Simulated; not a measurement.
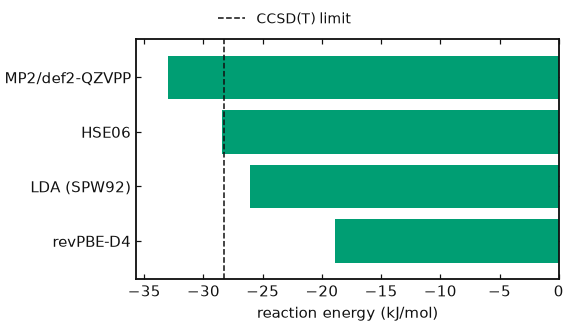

Electronic reaction energy of CH₇BO₂Si (OCOB[SiH3]) + CH₄ (C) → C₂H₇BO₂ (CBOCO) + SiH₄ ([SiH4]) (SMILES in brackets) at several levels (functionals in def2-TZVPP unless a basis is named), isolated molecules at PBE0-D4 triple-zeta geometries, minima by their frequencies, no zero-point or thermal terms. The line is frozen-core CCSD(T) at the basis limit (MP2 extrapolated from triple and quadruple zeta, plus CCSD(T) less MP2 in a smaller set). No dispersion term is added to HSE06. The distance of MP2/def2-QZVPP to the limit includes basis error.

> Which level comes closest to the line (CCSD(T) limit), and which misses most?

Closest HSE06 (−28.5 kJ/mol), against −28.3 kJ/mol; farthest revPBE-D4 (−18.9 kJ/mol).

> What range do the values span, the line included?

From −33.0 kJ/mol (MP2/def2-QZVPP) to −18.9 kJ/mol (revPBE-D4).

Note: one conformer of each flexible molecule.
